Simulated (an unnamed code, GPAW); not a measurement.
## C2 in line between two Ru chains: current against bias, fitted and tested on a withheld row

System: C2 in line between two Ru chains, 16 Ru and 2 C in the cell. Cell as run: a = 9.000, b = 9.000, c = 38.457 Å, angles 90.0, 90.0, 90.0°, 18 atoms.

Method: unnamed-code plane waves; relaxation of the junction with the lead ends held; PAW set soft_1; GPAW LCAO, PAW setups; Landauer transmission from Green's functions with principal layers (ASE), zero bias (GPAW 26.7.0). Settings shared by all rows: DZP basis, PBE, grid spacing 0.2 Å, smearing width 0.1 eV, energies (-2, 2, 0.025) eV, broadening 0.0001 eV, 1×1×2 SCF mesh, 10 k-points along the leads, period 11.25 Å, temperature 300 K. The run had no spin polarisation, so a magnetic state, which chains and small molecules with open shells often have, wasn't tested. The currents use the zero-bias T(E) throughout, which holds only while the bias is small against the distance to the nearest feature.

Current through one cell, from the zero-bias transmission. not self-consistent under bias; the bias window is split evenly.

The table, with one value held back:

| bias (V) | current (μA) |
| --- | --- |
| 0.1 | 13.8 |
| 0.2 | 27.3 |
| 0.5 | 65.7 |
| 1 | ? |
| 1.5 | 177.2 |
| 2 | 217.6 |

**Question.** Fit the rows given and predict the current at bias = 1 V.

**Law.** With a transmission fixed at zero bias and a window split evenly, the current is odd in the bias: the first term is the conductance and the next ones follow the change of the transmission across the window. In symbols, I = c1 V + c3 V³ + c5 V⁵, with current in μA.

**Fit.** Least squares on 5 rows gives c1 = 134.097, c3 = -8.1034 and c5 = 0.44495.

```csv
bias (V),computed,fit,computed − fit
0.1,13.8,13.40,0.40
0.2,27.3,26.75,0.55
0.5,65.7,66.05,-0.35
1.5,177.2,177.18,0.02
2,217.6,217.61,-0.01
```

In this fit the linear term is a conductance of 1.73 G₀ (G₀ = 77.48 μS).

**Prediction.** At bias = 1 V the law predicts 126.44 μA. The computed value is 124.6 μA, 1.84 below the prediction (1.5 % of it). The row lies between fitted rows, so this is an interpolation. The miss is 5.4 times the rms residual of the fit, 0.34.

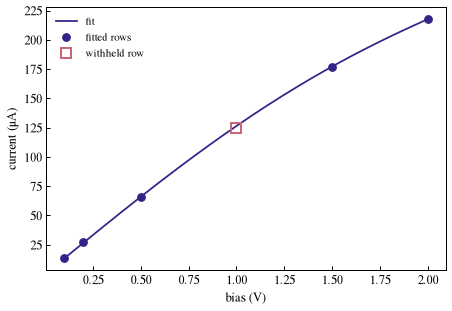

The rows, the fitted law and the withheld row.

Cost of the run (GPAW, transmission, PBE, LCAO, Ru8C, 18 atoms, k-mesh 1×1×2, basis dzp, transverse mesh 1×1): 8.8 min of wall time on 1 thread of Arm Neoverse N1, shared host.

[Logs are printed without paths, hosts, clocks, repeated set-up lines and the standing remarks that a program may print on its own settings, such as how far it seeks lower states.]

[Hosts, paths, dates, database ids (printed as entryN), source tags and the programs' standing remarks are cut or masked in the printed files.]
